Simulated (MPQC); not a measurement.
# SiS (SMILES [Si-]#[S+]): B3LYP5/pc-0 (Cartesian functions)

Aim: the vertical ionisation energy of SiS at B3LYP5/pc-0 (Cartesian functions), from 2 runs. 

The calculation is run with MPQC 2.3.1.

1 further run of the same task is left out (set aside as unsound or not needed).

### Step 1. The system as given

The species is SiS (2 atoms), meant as a singlet with charge 0. SMILES: `[Si-]#[S+]`. Geometry: the measured bond length.

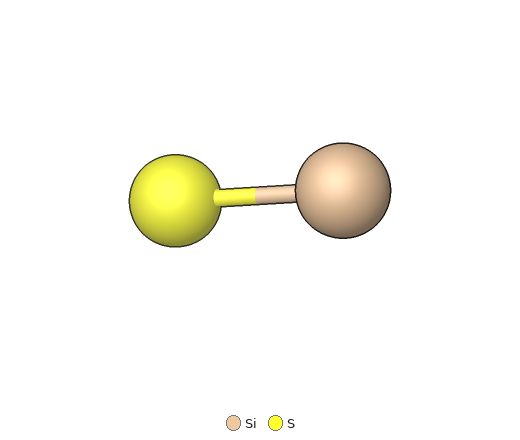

The structure, seen from a chosen angle (silicon light orange, sulfur yellow).

### Step 2. Energy and forces at B3LYP5/pc-0 (Cartesian functions)

Input file job.in:

```
molecule<Molecule>: (
    symmetry = auto
    unit = angstrom
    { atoms geometry } = {
        Si [ 0.000000 0.000000 0.000000 ]
        S  [ 0.000000 0.000000 1.929321 ]
    }
)
basis<GaussianBasisSet>: (
    name = "pc-0"
    molecule = $:molecule
    puream = no
)
mpqc: (
    checkpoint = no
    savestate = no
    restart = no
    do_energy = yes
    do_gradient = yes
    optimize = no
    mole<CLKS>: (
        molecule = $:molecule
        basis = $:basis
        total_charge = 0
        memory = 1000000000
        print_evals = yes
        print_npa = yes
        maxiter = 60
        functional<SumDenFunctional>: (
            a0 = 0.2
            coefs = [ 0.8 0.72 0.19 0.81 ]
            funcs: [ <SlaterXFunctional>: () <Becke88XFunctional>: () <VWN5LCFunctional>: () <LYPCFunctional>: () ]
        )
        integrator<RadialAngularIntegrator>: ( grid = medium )
        guess_wavefunction<CLHF>: (
            molecule = $:molecule
            total_charge = 0
            memory = 1000000000
            value_accuracy = 1e-3
            basis<GaussianBasisSet>: (
                name = "STO-2G"
                molecule = $:molecule
            )
        )
    )
)
```

The run is started by

```console
$ mpqc job.in > job.out
```

The log of the run:

```text
MPQC: Massively Parallel Quantum Chemistry
[...]
      CLSCF::init: total charge = 0
[...]
      nbasis = 18
[...]
      iter     1 energy = -659.8184671084 delta = 6.04667e-01
[...]
  Integrated electron density error = -0.000338584330
  iter     1 energy = -684.9819648137 delta = 4.44104e-01
  Integrated electron density error = 0.000018347610
  iter     2 energy = -687.2507262810 delta = 8.73055e-02
[...]
  Integrated electron density error = 0.000005900711
  iter     9 energy = -687.2774615348 delta = 5.57845e-06
  Integrated electron density error = 0.000005900722
  iter    10 energy = -687.2774615348 delta = 8.27060e-07
  Integrated electron density error = 0.000005900724
  iter    11 energy = -687.2774615348 delta = 2.49000e-07
[...]
  LUMO is     4  B1 =  -0.082580
  total scf energy = -687.2774615348
[...]
  Integrated electron density error = 0.000005899984
  Total Gradient:
[...]
Value of the MolecularEnergy: -687.2774615348
  Gradient of the MolecularEnergy:
      1    0.0000000000
      2    0.0000000000
      3    0.0833513063
      4   -0.0000000000
      5   -0.0000000000
      6   -0.0833513063
  Closed Shell Kohn-Sham (CLKS) Parameters:
    Function Parameters:
      value_accuracy    = 4.563416e-09 (1.000000e-08) (computed)
      gradient_accuracy = 4.563416e-07 (1.000000e-06) (computed)
      hessian_accuracy  = 0.000000e+00 (1.000000e-04)
[...]
        symmetry = c2v
[...]
```

Wall time 0.93 s (1 thread of Arm Neoverse V1, shared host).

### Step 3. The doublet cation, same level

Input file mol.in:

```
% SSi
molecule<Molecule>: (
   symmetry = auto
   unit = angstrom
   { atoms geometry } = {
      Si [ 0.000000     0.000000     0.000000 ]
      S  [ 0.000000     0.000000     1.929321 ]
   }
)
basis<GaussianBasisSet>: (
   name = "pc-0"
   molecule = $:molecule
   puream = no
)
mpqc: (
   checkpoint = no
   savestate = no
   restart = no
   do_energy = yes
   do_gradient = yes
   optimize = no
   mole<UKS>: (
      molecule = $:molecule
      basis = $:basis
      total_charge = 1
      multiplicity = 2
      memory = 1000000000
      print_evals = yes
      print_npa = yes
      maxiter = 60
      functional<SumDenFunctional>: (
         a0 = 0.2
         coefs = [ 0.8 0.72 0.19 0.81 ]
         funcs: [ <SlaterXFunctional>: () <Becke88XFunctional>: () <VWN5LCFunctional>: () <LYPCFunctional>: () ]
      )
      integrator<RadialAngularIntegrator>: ( grid = medium )
      guess_wavefunction<UHF>: (
         molecule = $:molecule
         total_charge = 1
         multiplicity = 2
         memory = 1000000000
         value_accuracy = 1e-3
         basis<GaussianBasisSet>: (
            name = "STO-2G"
            molecule = $:molecule
         )
      )
   )
)
```

The run is started by

```console
$ mpqc mol.in > mol.out
```

The log of the run:

```text
MPQC: Massively Parallel Quantum Chemistry
[...]
      USCF::init: total charge = 1
[...]
      iter     1 energy = -659.3024816440 delta = 5.84366e-01
[...]
  Integrated electron density error = -0.000354652363
  iter     1 energy = -684.6609990472 delta = 4.26337e-01
  Integrated electron density error = -0.000316988878
  iter     2 energy = -686.8848519802 delta = 7.43714e-02
[...]
  Integrated electron density error = 0.000006373701
  iter    38 energy = -686.8995265637 delta = 3.54478e-08
  Integrated electron density error = 0.000006373702
  iter    39 energy = -686.8995265637 delta = 1.09138e-08
  Integrated electron density error = 0.000006373701
  iter    40 energy = -686.8995265637 delta = 2.32990e-08
[...]
  <S^2>      = 0.754003
  total scf energy = -686.8995265637
[...]
  Integrated electron density error = 0.000006373182
  Total Gradient:
[...]
Value of the MolecularEnergy: -686.8995265637
  Gradient of the MolecularEnergy:
      1    0.0000000000
      2    0.0000000000
      3    0.0744310390
      4   -0.0000000000
      5   -0.0000000000
      6   -0.0744310390
  Unrestricted Kohn-Sham (UKS) Parameters:
    Function Parameters:
      value_accuracy    = 7.800481e-09 (1.000000e-08) (computed)
      gradient_accuracy = 7.800481e-07 (1.000000e-06) (computed)
      hessian_accuracy  = 0.000000e+00 (1.000000e-04)
[...]
        symmetry = c2v
[...]
        nbasis = 26
[...]
      nalpha = 15
      nbeta = 14
[...]
```

Run time: 3.6 s. Hardware: 1 thread of Arm Neoverse V1, shared host.

### Step 4. Results

Level: B3LYP5/pc-0 (Cartesian functions).

```
                                          quantity          value
                         singlet SiS: total energy  -687.27746 Eh
                          singlet SiS: HOMO energy       -7.26 eV
                          singlet SiS: LUMO energy       -2.25 eV
                        singlet SiS: HOMO–LUMO gap        5.02 eV
             singlet SiS: largest force on an atom     4.286 eV/Å
                      doublet cation: total energy  -686.89953 Eh
                              doublet cation: ⟨S²⟩          0.754
          doublet cation: largest force on an atom     3.827 eV/Å
vertical ionisation energy (to the doublet cation)      10.284 eV
```

In words: The vertical ionisation energy comes to 10.28 eV (237 kcal/mol). The largest force (singlet SiS) is 4.29 eV/Å: the shape isn't a stationary point for this species at this level. −ε(HOMO) before ionisation, 7.26 eV, is 3.02 eV below this ionisation energy.
